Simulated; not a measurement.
# How bonds meet in amorphous Al₂O₃

Amorphous Al₂O₃ at 3.22 g/cm³. 155 atoms were melted at 5000 K with the pair potential of Pedone and co-workers (2006) and cooled to 300 K at 20 K/ps. After that cell and atoms were relaxed with r²SCAN.

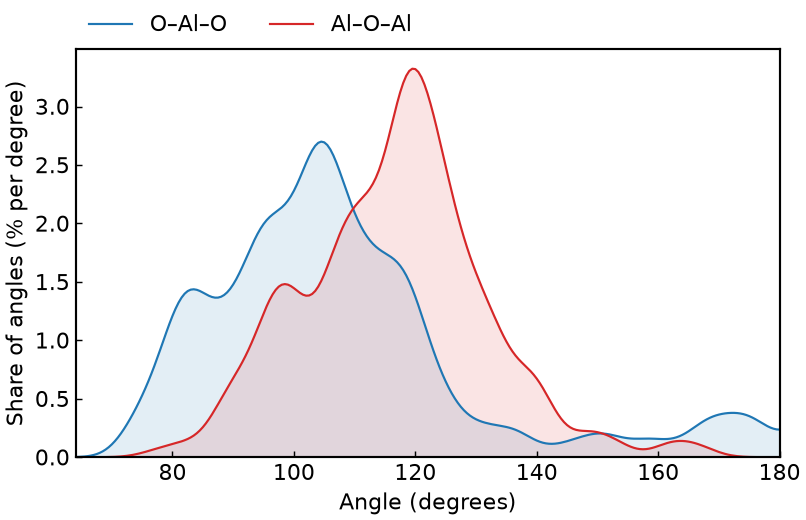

The O–Al–O angles average 107.6° with a standard deviation of 22.2°; 58 % of the Al atoms have four neighbours, 34 % five and 8 % six, counted to 2.4 Å. The Al–O–Al angles average 116.6° with a standard deviation of 15.0°. The curves are smoothed by 3°.

Unless a measurement is named, the values are calculated.

The run (cell relaxation, r2SCAN, Al2O3, 155 atoms, k-mesh 1×1×1, cutoff 500 eV) took 4.5 min on 4 threads of Intel Xeon 6975P-C (Granite Rapids), shared host.
